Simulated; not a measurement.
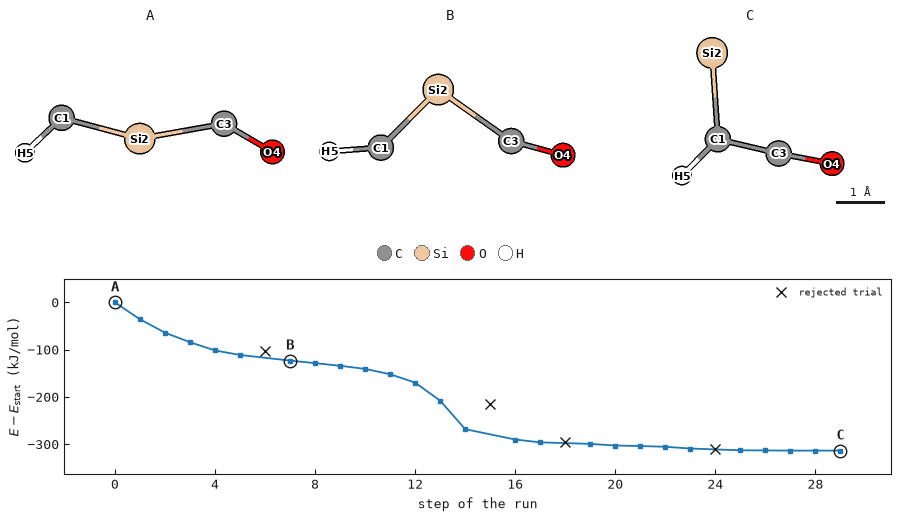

Frames of a relaxation of C2HOSi (multiplicity 2), marked on the history of the run. Style: ball-and-stick. Shown face on.

All numbers below come from UKS PBE0-D4/def2-TZVP. Set-up: force threshold 0.005 eV/Å; at most 200 steps.

Q: Describe the path.

A: After 25 accepted moves (29 points after the start) the energy has fallen by 313.4 kJ/mol. The largest force component goes from 2.3 to 0.0013 eV/Å. The line search rejected the trial steps at points 6, 15, 18, 24 of the run, counted from 0. Si2 moves most after the best rigid fit: 1.90 Å. Largest moves by element: Si 1.90 Å, H 1.30 Å, C 1.27 Å, O 0.89 Å. Near-neighbour distances that change, for instance: C1–C3 3.452 → 1.324 Å, Si2–C3 1.824 → 2.548 Å, C1–Si2 1.713 → 1.829 Å, C3–O4 1.184 → 1.154 Å. New bonds form, among them: C1–C3 (3.45 → 1.32 Å). Bonds break, among them: Si2–C3 (1.82 → 2.55 Å). Bond angles that change, for instance: Si2–C1–H5 121.6° → 131.5°. From step 0 to 7: Si2 moves most (1.04 Å), energy −123.0 kJ/mol. From step 7 to 29: H5 moves most (1.14 Å), energy −190.4 kJ/mol.

Cost: the PBE0-D4/def2-TZVP relaxation behind this (5 atoms in its input) needed 1.7 min (wall time) on 2 threads of Intel Xeon 6975P-C. Launch command: `dft run in.yaml --threads 2 --pin off --events-out ev --progress --plain --max-ram 4352MiB`. The host was shared, so the time is rough. The program was a development build.
